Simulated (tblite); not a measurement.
Geometry relaxation, with input and output: C4H10F2N2Si (part 1 of 2)

The run: geometry relaxation of C4H10F2N2Si. Method and program: GFN2-xTB geometry optimisation, gas phase (tblite 0.8.0).

It belongs to a series of runs on one base structure; here: H on Si replaced by NH2.

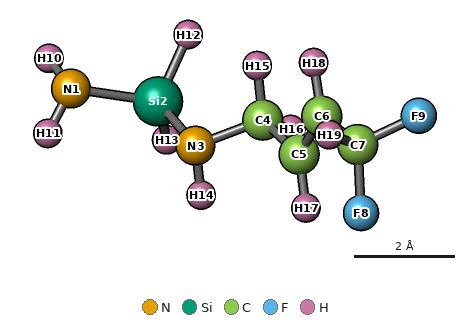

**Figure 1.** The structure as given in the input (ball-and-stick view, seen at a tilt; atoms are numbered from 1 in the order of the input). Bond lengths as drawn: C–C 1.34 to 1.50 Å, C–F 1.37 to 1.39 Å, C–H 1.09 to 1.13 Å, C–N 1.46 Å, H–N 1.03 to 1.06 Å, H–Si 1.48 Å and N–Si 1.78 to 1.80 Å.

### Results in brief

| quantity | value |
| --- | --- |
| outcome | converged |
| total energy | −835.7942 eV |
| hardware | 1 CPU thread, shared host |
| wall time | 5.2 s |
| peak memory | 0.18 GiB |

### Input file
```
{"job": {"kind": "relax", "xc": "GFN2-xTB", "basis": "xTB"}, "charge": 0, "multiplicity": 1}
N      3.633500     1.029600    -1.005000
Si     2.620800    -0.027200     0.046100
N      1.014200    -0.277200    -0.679600
C      0.081700    -0.370700     0.437700
C     -1.312600    -0.585100    -0.064100
C     -2.232300     0.342300     0.255300
C     -3.646700     0.250100    -0.201900
F     -3.820400    -0.864700    -1.006900
F     -4.530600     0.292100     0.848900
H      4.529500     1.286700    -0.563500
H      3.708500     0.620000    -1.947500
H      2.483100     0.681500     1.342100
H      3.278500    -1.336800     0.215900
H      1.028400    -1.247000    -1.102400
H      0.188800     0.593000     0.994600
H      0.352300    -1.247400     1.096500
H     -1.574900    -1.442900    -0.686300
H     -1.918200     1.186200     0.879900
H     -3.893400     1.126800    -0.852100
```

The first line tells a small driver script what to run in tblite; the rest is the geometry in Å.

Run as:
```bash
OMP_NUM_THREADS=1 python <driver script> task.json out
```

### What the program printed
```
step      E/eV     max force
  0    -834.91396    2.091
  1    -835.15983    1.239
  2    -835.29706    1.310
  3    -835.35451    0.804
  4    -835.39133    0.419
  5    -835.42167    0.540
  6    -835.44840    0.602
  7    -835.48046    0.444
  8    -835.50066    0.265
  9    -835.51700    0.263
 10    -835.53242    0.357
 11    -835.54607    0.352
 12    -835.55617    0.206
 13    -835.56252    0.140
 14    -835.56681    0.161
 15    -835.57100    0.173
 16    -835.57530    0.140
 17    -835.57947    0.139
 18    -835.58365    0.149
 19    -835.58748    0.164
 20    -835.59092    0.152
 21    -835.59455    0.208
 22    -835.59924    0.173
 23    -835.60480    0.212
 24    -835.61043    0.195
 25    -835.61455    0.137
 26    -835.61702    0.118
 27    -835.61890    0.095
 28    -835.62042    0.092
 29    -835.62169    0.071
 30    -835.62301    0.086
 31    -835.62440    0.080
 32    -835.62568    0.079
 33    -835.62687    0.104
 34    -835.62820    0.111
 35    -835.63003    0.094
 36    -835.63248    0.107
 37    -835.63519    0.122
 38    -835.63798    0.121
 39    -835.64106    0.142
 40    -835.64467    0.171
 41    -835.64856    0.206
 42    -835.65214    0.135
 43    -835.65495    0.120
 44    -835.65774    0.104
 45    -835.66054    0.114
 46    -835.66321    0.102
 47    -835.66486    0.082
 48    -835.66596    0.064
 49    -835.66697    0.096
 50    -835.66800    0.089
 51    -835.66880    0.057
 52    -835.66928    0.054
 53    -835.66970    0.043
 54    -835.67038    0.052
 55    -835.67124    0.064
 56    -835.67217    0.063
 57    -835.67298    0.072
 58    -835.67361    0.054
 59    -835.67410    0.047
 60    -835.67452    0.051
 61    -835.67485    0.039
 62    -835.67510    0.041
 63    -835.67530    0.037
 64    -835.67551    0.037
 65    -835.67579    0.050
 66    -835.67615    0.051
 67    -835.67655    0.054
 68    -835.67700    0.053
 69    -835.67761    0.067
 70    -835.67849    0.072
 71    -835.67963    0.069
 72    -835.68072    0.059
 73    -835.68148    0.060
 74    -835.68201    0.055
 75    -835.68255    0.054
 76    -835.68312    0.058
 77    -835.68365    0.049
 78    -835.68409    0.044
 79    -835.68449    0.065
 80    -835.68493    0.071
 81    -835.68564    0.065
 82    -835.68632    0.072
 83    -835.68711    0.071
 84    -835.68808    0.083
 85    -835.68905    0.087
 86    -835.68971    0.059
 87    -835.69008    0.060
 88    -835.69037    0.055
 89    -835.69075    0.046
 90    -835.69145    0.059
 91    -835.69188    0.054
 92    -835.69227    0.043
 93    -835.69255    0.036
 94    -835.69281    0.037
 95    -835.69307    0.039
 96    -835.69331    0.038
 97    -835.69357    0.043
 98    -835.69391    0.063
 99    -835.69439    0.075
100    -835.69487    0.048
101    -835.69523    0.034
102    -835.69544    0.036
103    -835.69563    0.039
104    -835.69593    0.044
105    -835.69638    0.048
106    -835.69703    0.078
107    -835.69765    0.118
108    -835.69881    0.085
109    -835.69986    0.093
110    -835.70087    0.071
111    -835.70133    0.063
112    -835.70213    0.107
113    -835.70305    0.069
114    -835.70387    0.153
115    -835.70492    0.075
116    -835.70539    0.122
117    -835.70625    0.077
118    -835.70710    0.070
119    -835.70839    0.100
120    -835.70909    0.072
121    -835.70944    0.183
122    -835.70902    0.079
123    -835.71014    0.040
124    -835.71044    0.074
125    -835.71085    0.102
126    -835.71117    0.054
127    -835.71141    0.094
128    -835.71163    0.087
129    -835.71231    0.107
130    -835.71336    0.077
131    -835.71263    0.345
132    -835.71454    0.161
133    -835.71552    0.121
134    -835.71641    0.172
135    -835.71750    0.115
136    -835.72200    0.200
137    -835.72442    0.541
138    -835.72281    0.524
139    -835.70178    1.279
140    -835.72592    0.131
141    -835.72774    0.715
142    -835.73476    0.092
143    -835.73792    0.183
144    -835.73947    0.330
145    -835.74352    0.088
146    -835.74531    0.141
147    -835.74672    0.185
148    -835.74755    0.162
149    -835.75002    0.090
150    -835.75258    0.157
151    -835.75510    0.229
152    -835.75878    0.215
153    -835.76071    0.221
154    -835.76446    0.166
155    -835.76741    0.110
156    -835.76970    0.141
157    -835.77241    0.166
158    -835.77755    0.161
159    -835.78037    0.157
160    -835.78217    0.203
161    -835.78505    0.123
162    -835.78703    0.091
163    -835.78863    0.070
164    -835.79020    0.117
165    -835.79085    0.057
166    -835.79154    0.051
167    -835.79203    0.057
168    -835.79242    0.044
169    -835.79287    0.052
170    -835.79330    0.059
171    -835.79357    0.057
172    -835.79381    0.038
173    -835.79393    0.025
174    -835.79399    0.025
175    -835.79407    0.020
176    -835.79412    0.013
177    -835.79415    0.010
```

### Trajectory as extended XYZ (Å, eV, eV/Å), 12 of the 178 frames kept, from step=0 to step=177
```
19
Properties=species:S:1:pos:R:3:forces:R:3 step=0 energy=-834.91396
N     3.6335    1.0296   -1.0050   -0.8280  -1.1780   0.7910
Si    2.6208   -0.0272    0.0461    0.9590   1.1570  -1.0900
N     1.0142   -0.2772   -0.6796    1.2260  -1.6470   0.3940
C     0.0817   -0.3707    0.4377    0.0020  -0.3820   0.0830
C    -1.3126   -0.5851   -0.0641   -0.7280   1.2120   0.5740
C    -2.2323    0.3423    0.2553    0.9530  -0.8820  -0.0210
C    -3.6467    0.2501   -0.2019    0.0060   0.5870  -0.6900
F    -3.8204   -0.8647   -1.0069   -0.3890   0.6380   1.0370
F    -4.5306    0.2921    0.8489    0.2790  -0.5660  -0.6780
H     4.5295    1.2867   -0.5635   -0.7500  -0.3860  -0.8080
H     3.7085    0.6200   -1.9475    0.4050   0.6080   0.8080
H     2.4831    0.6815    1.3421    0.1340  -0.1810  -0.4080
H     3.2785   -1.3368    0.2159   -0.0650  -0.0040   0.1760
H     1.0284   -1.2470   -1.1024   -0.1600   1.5050   0.0640
H     0.1888    0.5930    0.9946   -0.4310  -0.9200  -0.2270
H     0.3523   -1.2474    1.0965   -0.2800   0.7610  -0.1660
H    -1.5749   -1.4429   -0.6863    0.3460   0.3130   0.2930
H    -1.9182    1.1862    0.8799   -0.5680  -0.3340  -0.3560
H    -3.8934    1.1268   -0.8521   -0.1100  -0.2990   0.2230
19
Properties=species:S:1:pos:R:3:forces:R:3 step=16 energy=-835.57530
N     3.5895    0.9184   -1.0217    0.0300   0.0620  -0.0610
Si    2.7565   -0.1212    0.0647   -0.0510   0.1200  -0.0270
N     1.1451   -0.3774   -0.5019   -0.0160   0.0860   0.1000
C     0.0933   -0.4183    0.4931   -0.0630  -0.0020   0.0140
C    -1.2873   -0.5178   -0.0729   -0.0750   0.0820   0.0090
C    -2.2458    0.3485    0.2172   -0.0030   0.0620  -0.1260
C    -3.6663    0.2700   -0.2561    0.0280  -0.0210   0.0290
F    -3.9289   -0.8538   -0.9646    0.0380   0.0250   0.0060
F    -4.5112    0.2465    0.8149   -0.0130  -0.0020  -0.0560
H     4.4429    1.3222   -0.6720   -0.0170  -0.0190  -0.0510
H     3.6923    0.7136   -2.0012   -0.0680  -0.0940  -0.0020
H     2.6298    0.6944    1.2663    0.0450   0.0060   0.1200
H     3.4316   -1.3916    0.3666    0.0670  -0.1020   0.0070
H     0.9840   -1.0281   -1.2533   -0.0060  -0.0650  -0.0440
H     0.1861    0.4981    1.0792   -0.0600  -0.0440   0.0550
H     0.2112   -1.2697    1.1862    0.0360  -0.0290  -0.0390
H    -1.4993   -1.3699   -0.7078    0.0550   0.0540  -0.0070
H    -2.0703    1.2079    0.8481    0.0370  -0.0330   0.0350
H    -3.9629    1.1373   -0.8771    0.0370  -0.0880   0.0390
19
Properties=species:S:1:pos:R:3:forces:R:3 step=32 energy=-835.62568
N     3.5236    0.8976   -1.0793    0.0270  -0.0250   0.0090
Si    2.7881   -0.0846    0.1312   -0.0380   0.0520  -0.0460
N     1.1583   -0.3023   -0.3937   -0.0130  -0.0460  -0.0150
C     0.0776   -0.4351    0.5554    0.0130   0.0140   0.0250
C    -1.2732   -0.4625   -0.0848   -0.0010   0.0190   0.0070
C    -2.2443    0.3887    0.2012   -0.0140  -0.0410   0.0610
C    -3.6506    0.2675   -0.2977   -0.0130  -0.0100  -0.0120
F    -3.8621   -0.8751   -0.9923    0.0320   0.0000  -0.0580
F    -4.5104    0.2203    0.7594   -0.0160   0.0380  -0.0160
H     4.4167    1.3034   -0.8521   -0.0170  -0.0290  -0.0430
H     3.5334    0.5725   -2.0336   -0.0160   0.0340   0.0440
H     2.7676    0.6945    1.3652    0.0030   0.0290  -0.0220
H     3.4719   -1.3727    0.3578    0.0180  -0.0340   0.0440
H     1.0178   -0.9001   -1.1946   -0.0280  -0.0040  -0.0410
H     0.1516    0.4062    1.2451   -0.0300   0.0210   0.0510
H     0.1570   -1.3618    1.1522    0.0390  -0.0100  -0.0330
H    -1.4522   -1.2618   -0.7926    0.0300  -0.0200   0.0110
H    -2.1097    1.2044    0.8949    0.0180   0.0030   0.0400
H    -3.9706    1.1102   -0.9341    0.0070   0.0090  -0.0070
19
Properties=species:S:1:pos:R:3:forces:R:3 step=48 energy=-835.66596
N     3.4643    0.8286   -1.1726   -0.0070  -0.0330  -0.0060
Si    2.7736   -0.0185    0.1574    0.0060   0.0590  -0.0020
N     1.1252   -0.2115   -0.3035    0.0410  -0.0030  -0.0350
C     0.0927   -0.4932    0.6666    0.0460   0.0050  -0.0140
C    -1.2507   -0.4605    0.0174    0.0000  -0.0500   0.0110
C    -2.2595    0.3301    0.3402    0.0150  -0.0030  -0.0090
C    -3.5770    0.2845   -0.3734   -0.0190  -0.0010   0.0040
F    -3.6899   -0.8170   -1.1557   -0.0290   0.0360  -0.0430
F    -4.6134    0.2236    0.5049    0.0180   0.0110   0.0520
H     4.4279    1.1107   -1.1207   -0.0040  -0.0370   0.0380
H     3.2456    0.5372   -2.1107   -0.0010  -0.0100  -0.0110
H     2.8190    0.8750    1.3097   -0.0050   0.0360   0.0220
H     3.4149   -1.3053    0.5078    0.0320   0.0200  -0.0250
H     0.9529   -0.6949   -1.1734   -0.0250   0.0050   0.0010
H     0.1731    0.2512    1.4590   -0.0480   0.0270   0.0320
H     0.2247   -1.4880    1.1254   -0.0250  -0.0200   0.0090
H    -1.3708   -1.1595   -0.7999   -0.0020  -0.0360  -0.0380
H    -2.2069    1.0492    1.1423   -0.0160   0.0060   0.0130
H    -3.7555    1.1675   -1.0132    0.0230  -0.0110   0.0000
19
Properties=species:S:1:pos:R:3:forces:R:3 step=64 energy=-835.67551
N     3.4678    0.8218   -1.1900   -0.0010  -0.0170  -0.0030
Si    2.7655    0.0248    0.1657    0.0020   0.0070   0.0010
N     1.1196   -0.2024   -0.2840    0.0060  -0.0020  -0.0360
C     0.0881   -0.5160    0.6784    0.0060  -0.0090  -0.0270
C    -1.2500   -0.5037    0.0141   -0.0200   0.0160  -0.0060
C    -2.2549    0.2911    0.3390   -0.0250   0.0020   0.0130
C    -3.5714    0.2982   -0.3770   -0.0060   0.0040   0.0010
F    -3.7162   -0.7671   -1.2021   -0.0040   0.0170  -0.0050
F    -4.6078    0.2381    0.5025    0.0210  -0.0120   0.0110
H     4.4511    1.0289   -1.1448   -0.0160   0.0070  -0.0010
H     3.2289    0.5172   -2.1192   -0.0020   0.0000   0.0000
H     2.7940    0.9521    1.2932    0.0000   0.0120   0.0050
H     3.4453   -1.2385    0.5283   -0.0090   0.0030   0.0330
H     0.9411   -0.6583   -1.1674    0.0200   0.0080   0.0100
H     0.1335    0.2255    1.4786    0.0020  -0.0140  -0.0080
H     0.2385   -1.5104    1.1308    0.0010  -0.0250   0.0060
H    -1.3602   -1.1919   -0.8152    0.0060   0.0020   0.0060
H    -2.2015    0.9896    1.1601    0.0110   0.0150  -0.0040
H    -3.7211    1.2101   -0.9833    0.0060  -0.0130   0.0040
```

Hardware: one thread of Intel Xeon at 2.5 GHz. The machine was shared with other jobs.
